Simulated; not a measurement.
## Ligand exchange: B(CH3)2F + SiH3(CF3) → B(CH3)2(SiH3) + CF4

Species: B(CH3)2F, singlet; SiH3(CF3), singlet; B(CH3)2(SiH3), singlet; CF4 (tetrafluoromethane) `FC(F)(F)F`, singlet. The partners trade F for SiH3: B–F and C–SiH3 bonds give way to B–SiH3 and C–F.

Shapes, held fixed at every level: PBE0-D4/def2-TZVP. Programs: an electronic-structure code. The zero-point and thermal change to 298 K, harmonic and unscaled (PBE0-D4/def2-TZVP), is -1.6 kJ/mol.

```
               level                   kind  ΔH(298 K) (kJ/mol)  less CCSD(T)/CBS estimate core time (sum over the molecules)
       HF/def2-TZVPP           Hartree–Fock              +168.7                       -5.8                                  –
r2SCAN-D4/def2-TZVPP               meta-GGA              +165.7                       -8.8                               48 s
 B3LYP-D4/def2-TZVPP          global hybrid              +177.3                       +2.8                               44 s
   B2PLYP/def2-TZVPP          double hybrid              +179.6                       +5.1                               58 s
      MP2/def2-TZVPP    perturbation theory              +173.8                       -0.7                                  –
    CCSD(T)/def2-SVP  coupled cluster or CI              +151.7                      -22.8                               38 s
  CCSD(T)/def2-TZVPP  coupled cluster or CI              +167.5                       -7.0                             17 min
CCSD(T)/CBS estimate  coupled cluster or CI              +174.5                        0.0                             20 min
```

The highest level, CCSD(T)/CBS estimate, gives ΔH(298 K) = +174.5 kJ/mol; the levels span +151.7 to +179.6. The column of differences is taken from that level and isn't an error. No measured value is set beside it here. The CBS estimate extrapolates MP2 from def2-TZVPP and def2-QZVPP and adds CCSD(T) − MP2 in the triple-zeta set, cores frozen. Core time is wall time times threads, on shared x86 and Arm servers, and rough.

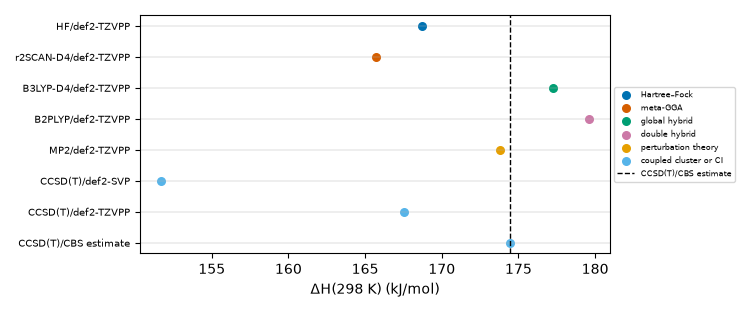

The values of the table, level by level.

Cost: 24 of the runs behind this (inputs of 5 to 13 atoms) took 1.6 s to 1.8 min of wall time each (median 3.4 s), on 2 to 4 threads of Arm Neoverse V2 (where recorded). For example: CCSD(T)/def2-SVP single point (4 runs), 1.6 to 2.7 s each; r2SCAN-D4/def2-TZVPP single point (4 runs), 2.4 to 3.5 s each; B3LYP-D4/def2-TZVPP single point (4 runs), 2 to 3.5 s each; CCSD(T)/def2-TZVPP single point (4 runs), 16 to 86 s each; PBE0-D4/def2-TZVP vibrational analysis (4 runs), 22 s to 1.8 min each. This isn't a like-for-like benchmark. Some hosts were shared, and the program was a development build.
